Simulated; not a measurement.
## Single-point calculation, with input and output: LaAgSO

- system: LaAgSO (8 atoms in the cell)
- method: DFT PBE, scalar-relativistic, plane waves, PAW, no spin polarisation

The structure was built on a prototype by a generator; it need not be a known phase. Figures and captions count atoms from 1; the log counts them from 0 in places.

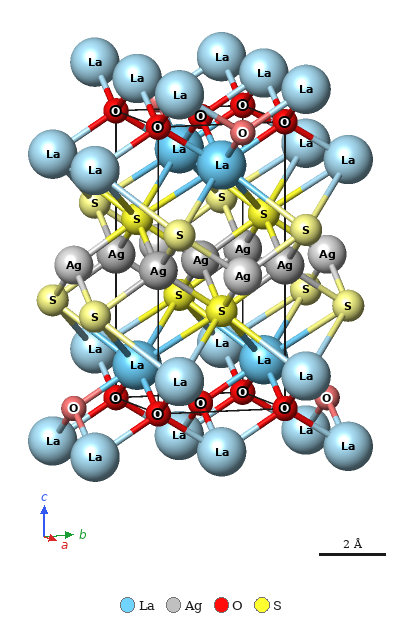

**Figure 1.** The structure as given in the input (ball-and-stick view of the cell of the calculation, seen slightly off an axis; neighbours outside the cell are drawn fainter). An atom can appear more than once, as a periodic image.

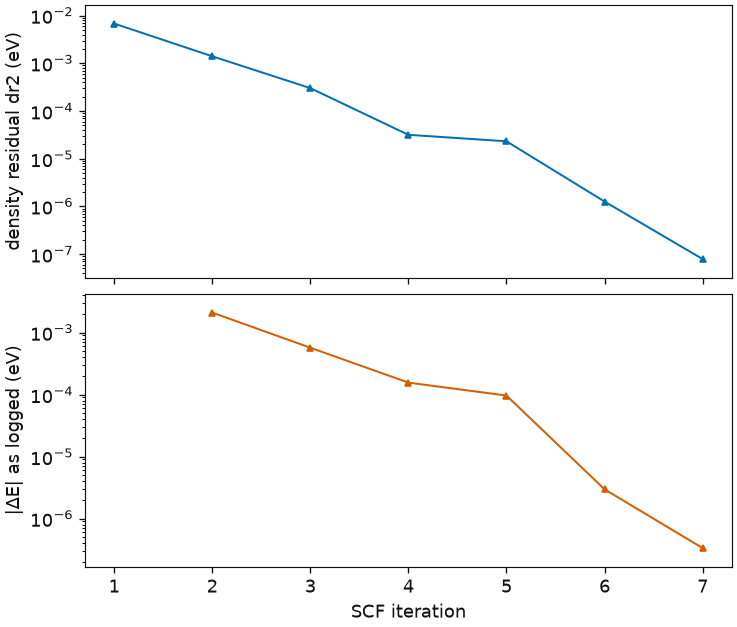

**Figure 2.** Convergence of the self-consistent field: density residual dr2 and size of the energy change against the SCF iteration. The residual falls at every step.

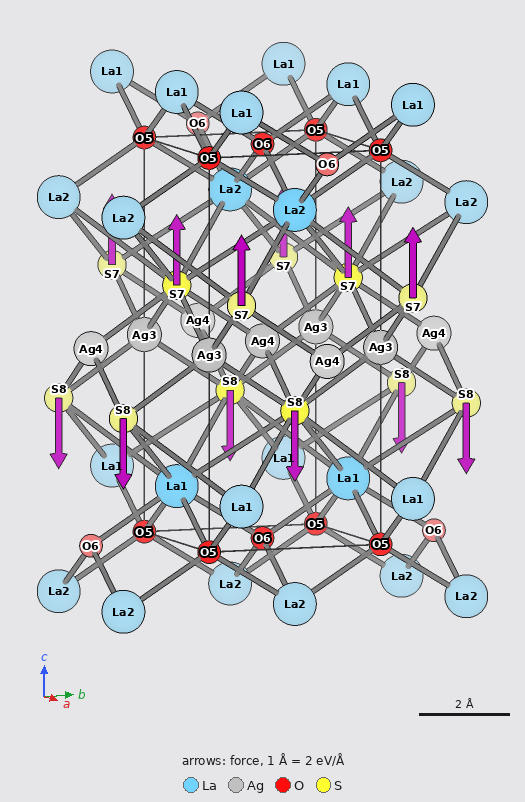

**Figure 3.** Forces on the atoms as pink arrows (ball-and-stick view of the cell of the calculation, seen slightly off an axis; neighbours outside the cell are drawn fainter; atoms are numbered from 1 in the order of the input); the smallest are left out. The largest act on S7, S8 (3.23 eV/Å). The geometry is not a stationary point of this energy.

The input that produced these results follows, with the program's output.

**The input**
```yaml
crystal:
  lattice:
    - [4.10419672, 0.0, 0.0]
    - [0.0, 4.10419672, 0.0]
    - [0.0, 0.0, 8.88988335]
  atoms:
    - { symbol: La, position: [0.5, 0.0, 0.1415] }
    - { symbol: La, position: [0.0, 0.5, 0.8585] }
    - { symbol: Ag, position: [0.0, 0.0, 0.5] }
    - { symbol: Ag, position: [0.5, 0.5, 0.5] }
    - { symbol: O, position: [0.0, 0.0, 0.0] }
    - { symbol: O, position: [0.5, 0.5, 0.0] }
    - { symbol: S, position: [0.5, 0.0, 0.6512] }
    - { symbol: S, position: [0.0, 0.5, 0.3488] }
basis:
  ecutwfc: 420
kpoints:
  mp_grid: { grid: [4, 4, 2] }
hamiltonian:
  xc: pbe
scf:
  occupations: { method: gaussian, width: 0.1 }
output:
  forces: true
  stress: true
  eigenvalues: true
```

Run as:
```bash
dft run input.yaml --threads 8 --pin off --max-ram 14336MiB --backend cpu --events-out ev --progress --plain --runs-dir out
```

**Output**
```
Engine: dft, aarch64-unknown-linux-gnu
Pseudopotentials: kind: paw
Pseudopotential: La, paw, valence charge 11, recommended cutoff 420 eV (normal), La.paw
Pseudopotential: Ag, paw, valence charge 19, recommended cutoff 420 eV (normal), Ag.paw
Pseudopotential: O, paw, valence charge 6, recommended cutoff 420 eV (normal), O.paw
Pseudopotential: S, paw, valence charge 6, recommended cutoff 420 eV (normal), S.paw
Functional definition: PBE
  parameter kappa = 0.804
  parameter beta = 0.06672455060314922
  exchange = pbe_x(kappa = kappa, mu = beta*pi^2/3)
  correlation = pbe_c(beta = beta)
Crystal: 8 atoms, lattice volume = 149.745 Å³
Basis set: ecut = 420 eV, 2941 PW (Γ), exchange–correlation on 60×60×120 points (8 copies of the dense FFT grid, shifted against one another)
Bands: 51, of which v1, the nominal top of the filled ones, is band 42 counted from 1 (41 counted from 0)
Symmetry: 16 space group operations
Space group: P4/nmm (ITA 129), of the structure as read, at distance tolerance 5.3e-5 Å
k-points: 12 of 32
Non-local potential: La, projectors of the file, l = 0: 3, l = 1: 2, l = 2: 2, l = 3: 3
Non-local potential: Ag, projectors of the file, l = 0: 3, l = 1: 2, l = 2: 2, l = 3: 1
Non-local potential: O, projectors of the file, l = 0: 2, l = 1: 2, l = 2: 1
Non-local potential: S, projectors of the file, l = 0: 2, l = 1: 2, l = 2: 2
PAW form: soft (Blöchl's): semilocal exchange-correlation on the pseudo side does not see the compensation charge
PAW one-centre angular grid: La, 590 points (default); XC on 64 Gauss nodes
PAW one-centre angular grid: Ag, 590 points (default); XC on 64 Gauss nodes
PAW one-centre angular grid: O, 110 points (default); XC on 64 Gauss nodes
PAW one-centre angular grid: S, 110 points (default); XC on 64 Gauss nodes
Initial density: superposition of atomic densities (neutral atoms: chi_scale 0, normalization atom), corrected by the library's trained network
Initial wavefunctions: pseudopotential atomic-orbital guess
Functional: x = pbe(κ = 0.804, μ = 0.2195149727645171), c = pbe(β = 0.06672455060314922)
SCF iter   1: F=—  HF=-30630.150461 eV  |F-HF|=—  |Δ(HF+E_count)|=         —  Δρ=2.29e-3  dr2=6.80e-3  ethr=1.77e-3  ⟨swp⟩=6.2  Hψ=2251  notcnv=0
preconditioner: auto → Resta (q_TF=auto, 2.478 Å⁻¹)  ε∞=6.9  [insulator: Δε(μ)=1.159 eV  Ē_g=9.963 eV  σ=0.100 eV  W_gap=1.00  n_scr=38 (ndim 8)  ℏωp=24.3 eV  f_vac=0.002  D(μ)=0.00/eV (n_scr^D=0)  ε∞_Penn≈6.9]
SCF iter   2: F=—  HF=-30630.152561 eV  |F-HF|=—  |Δ(HF+E_count)|=   2.10e-3  Δρ=1.27e-3  dr2=1.40e-3  ethr=8.09e-6  ⟨swp⟩=2.2  Hψ=1215  notcnv=0
SCF iter   3: F=—  HF=-30630.153131 eV  |F-HF|=—  |Δ(HF+E_count)|=   5.70e-4  Δρ=5.19e-4  dr2=3.01e-4  ethr=1.67e-6  ⟨swp⟩=2.0  Hψ=858  notcnv=0
automatic band count: iteration 3 solves 50 bands in place of 51: the levels show a gap, and the empty bands left out lie too high to hold charge; the band table lists the bands solved (type scf.n_extra_bands for more)
SCF iter   4: F=—  HF=-30630.153286 eV  |F-HF|=—  |Δ(HF+E_count)|=   1.56e-4  Δρ=1.54e-4  dr2=3.16e-5  ethr=3.58e-7  ⟨swp⟩=2.0  Hψ=833  notcnv=0
SCF iter   5: F=—  HF=-30630.153383 eV  |F-HF|=—  |Δ(HF+E_count)|=   9.65e-5  Δρ=1.21e-4  dr2=2.31e-5  ethr=3.76e-8  ⟨swp⟩=2.0  Hψ=1015  notcnv=0
SCF iter   6: F=—  HF=-30630.153380 eV  |F-HF|=—  |Δ(HF+E_count)|=   2.97e-6  Δρ=2.55e-5  dr2=1.26e-6  ethr=2.75e-8  ⟨swp⟩=2.0  Hψ=925  notcnv=0
SCF iter   7: F=-30630.153380 eV  HF=-30630.153380 eV  |F-HF|=2.47e-9  |Δ(HF+E_count)|=   3.35e-7  Δρ=6.96e-6  dr2=7.84e-8  ethr=1.19e-10  ⟨swp⟩=8.9  Hψ=3305  notcnv=0
SCF 1 converged in 7 iterations: F = -30630.153380 eV  dr2 = 7.84e-8
  greatest PAW one-centre occupation: 1.000 electrons in one spin orbital (limit 2), on the Ag atom at site 3 (counted from 0), in its partial waves of l = 0
SCF converged after 7 iterations
Free energy (F): -30630.153380 eV
Harris-Foulkes:  -30630.153380 eV  (|F-HF|=2.47e-9)
Internal energy: -30630.153380 eV  (E = F + TS)
E sigma→0 (E₀):  -30630.153380 eV
Fermi energy:    12.456265 eV
--- Per-component energies (eV) ---
  E_band       = -642.923333
  E_kinetic    = 2010.442259
  E_local      = -9271.114931  (includes V_loc(G=0)·N_el)
  E_nonlocal   = 507.079988
  E_hartree    = 4139.604892
  E_xc         = -994.569045
  E_vxc        = -1134.068796  (∫ρ·V_xc dr)
  E_paw        = -20156.275260  (= ΣΔE_a)
  E_vpaw       = -1034.476456  (= ΣTr[D̂ρ^β])
  E_aug_tail   = 0.005510  (compensation charges beyond the density's cutoff)
  E_ewald      = -6865.326793
  E_smearing   = -0.000000  (= −TS)
  E_closure    = 0.000000  (closes the sum)
  Σ components = -30630.153380   (vs F -30630.153380, Δ=0.00e0)
--- Forces (eV/Å), atoms counted from 1 ---
  atom   1  La     0.00000000     0.00000000    -0.12656095
  atom   2  La     0.00000000     0.00000000     0.12656095
  atom   3  Ag     0.00000000     0.00000000    -0.00000000
  atom   4  Ag     0.00000000     0.00000000     0.00000000
  atom   5  O      0.00000000     0.00000000     0.00000000
  atom   6  O      0.00000000     0.00000000    -0.00000000
  atom   7  S      0.00000000     0.00000000     3.22517136
  atom   8  S      0.00000000     0.00000000    -3.22517136
  max |Σ_I F_I| component: 0.00e0 eV/Å
--- Stress (GPa, compression-positive) ---
        6.583326       0.000000       0.000000
        0.000000       6.583326       0.000000
        0.000000       0.000000       4.061574
  P = ⅓ Tr σ = 5.7427 GPa (57.427 kbar)
--- Band table (eV; the first three rows and the last of 12) ---
  k-point 0: bands = ["-79.8675", "-79.8563", "-43.4214", "-43.4214", "-43.3693", "-43.3535", "-43.3440", "-43.3440", "-20.4281", "-20.2603", "-7.2262", "-5.8705", "-4.2000", "-4.2000", "-3.9627", "-3.8099", "-3.8099", "-2.7815", "-1.5231", "-1.0943", "5.6324", "5.6558", "5.7658", "5.7658", "6.1818", "7.0573", "7.0573", "7.4594", "7.5509", "7.6912", "7.6912", "7.9504", "8.3846", "8.9985", "9.0577", "9.0577", "9.1844", "9.6062", "9.6062", "11.5042", "11.8706", "11.8706", "13.0361", "13.6354", "13.9219", "14.0125", "14.3040", "14.4570", "14.4778", "14.4778"]
  k-point 1: bands = ["-79.8675", "-79.8563", "-43.4214", "-43.4214", "-43.3693", "-43.3535", "-43.3440", "-43.3440", "-20.4280", "-20.2604", "-7.2249", "-5.8705", "-4.2003", "-4.2003", "-3.9965", "-3.8095", "-3.8095", "-2.6904", "-1.6303", "-1.0459", "5.5464", "5.7157", "5.7561", "5.7561", "6.1818", "7.0661", "7.0661", "7.4041", "7.4803", "7.7293", "7.7293", "8.0418", "8.3841", "8.9208", "8.9208", "9.1844", "9.2837", "9.7413", "9.7413", "11.0716", "11.8023", "11.8023", "13.4474", "13.5393", "13.9672", "14.0820", "14.3018", "14.4964", "14.5242", "14.5242"]
  k-point 2: bands = ["-79.8658", "-79.8580", "-43.4106", "-43.4101", "-43.3669", "-43.3562", "-43.3555", "-43.3554", "-20.3848", "-20.2654", "-7.2766", "-6.5536", "-4.1236", "-4.0435", "-3.9625", "-3.8458", "-3.5483", "-2.5223", "-1.4597", "-1.0697", "5.7250", "5.8261", "5.9741", "6.0824", "6.5547", "6.7727", "6.9274", "7.7124", "7.7403", "7.7604", "7.9041", "8.0328", "8.0686", "8.3604", "8.3653", "8.6850", "8.7189", "9.1935", "10.3398", "11.0540", "11.2682", "11.6315", "13.6814", "13.9540", "14.2495", "14.3811", "14.3878", "14.4165", "14.4599", "14.4728"]
  k-point 11: bands = ["-79.8619", "-79.8619", "-43.4303", "-43.4303", "-43.3612", "-43.3612", "-43.3369", "-43.3369", "-20.2671", "-20.2671", "-7.4995", "-7.4995", "-4.2077", "-4.2077", "-4.1398", "-4.1398", "-2.2267", "-2.2267", "-1.0506", "-1.0506", "5.3604", "5.3604", "6.6886", "6.6886", "7.1656", "7.1656", "7.2160", "7.2160", "7.3890", "7.3890", "8.0589", "8.0589", "8.9017", "8.9017", "8.9074", "8.9074", "9.0880", "9.0880", "9.1326", "9.1326", "9.7208", "9.7208", "14.2662", "14.2662", "14.3062", "14.3062", "14.4778", "14.4778", "14.5881", "14.5881"]
```

**Results in brief**

- outcome: converged
- space group (tolerance 0.01 Å): P4/nmm (129)
- electrons treated: 84
- free energy: −30630.1534 eV
- Fermi energy: 12.456 eV
- gap on the k-point mesh: 1.17 eV
- pressure: 5.74 GPa
- largest force (length of the vector): 3.225 eV/Å
- hardware: 8 threads of Arm Neoverse V1, 24 GiB of memory available, shared host
- wall time: 1.3 s (CPU time 8.3 s)
- peak memory: 0.71 GiB

**Notes**

The cell is under a pressure of 5.7 GPa at this level, so it is not at its equilibrium volume.
